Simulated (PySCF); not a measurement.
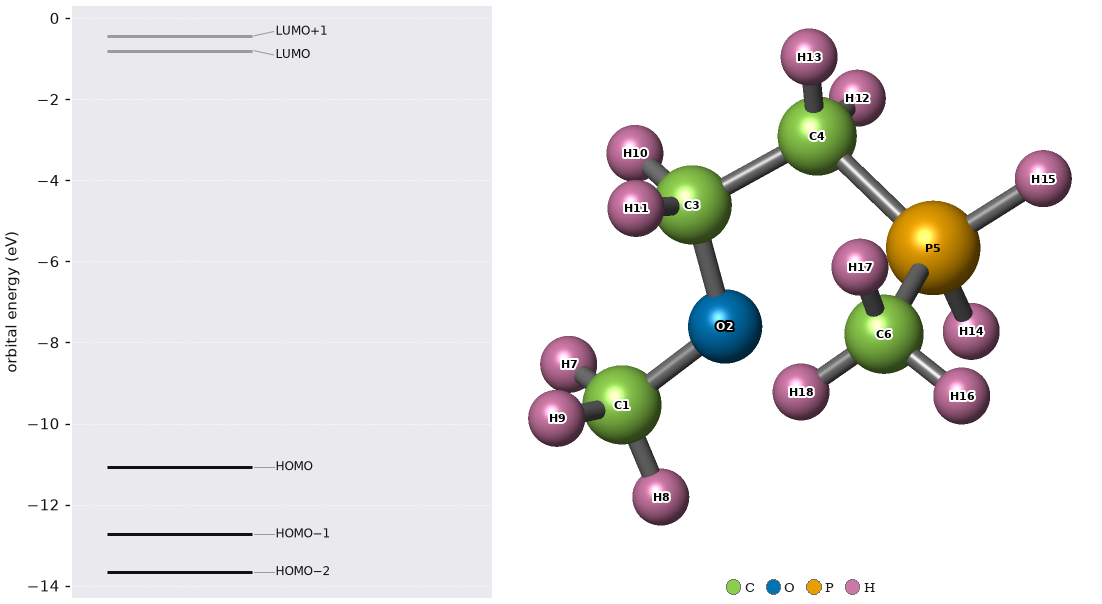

C₄H₁₂OP⁺, SMILES COCC[PH2+]C. Kohn-Sham orbital energies near the frontier, CAM-B3LYP/def2-SVPD (IEF-PCM benzene), PySCF, at a PBE0-D3(BJ)/def2-SVP geometry (no frequency check); empty levels in grey, levels within 0.03 eV side by side.

Question: Where do the frontier orbitals lie?

Answer: HOMO at −11.07 eV, LUMO at −0.80 eV, 10.27 eV apart.

Question: On which atoms do HOMO and LUMO mostly sit?

Answer: HOMO: O2 56 %, C1 11 %, C3 10 %. LUMO: P5 21 %, C6 16 %, H15/H14 10 % each (Löwdin shares).

Question: List the levels with the atoms that carry most of them (a dash for levels above zero or within 0.03 eV of another, where shares mean little).

Answer:
| orbital | energy (eV) | Löwdin shares |
| --- | --- | --- |
| LUMO+1 | −0.44 | P5 25 %, H15 14 %, C4 11 % |
| LUMO | −0.80 | P5 21 %, C6 16 %, H15/H14 10 % each |
| HOMO | −11.07 | O2 56 %, C1 11 %, C3 10 % |
| HOMO−1 | −12.73 | O2 46 %, C1 17 %, C3 9 % |
| HOMO−2 | −13.66 | C4 20 %, C3 16 %, C1 11 % |

Known limits of this run: one conformer of a flexible molecule.

The TDDFT CAM-B3LYP/def2-SVPD run behind this (18 atoms in its input) took 37 s (wall time) on one thread of Arm Neoverse V1, with a peak memory of 1.3 GiB. The host was shared, so the time is rough.
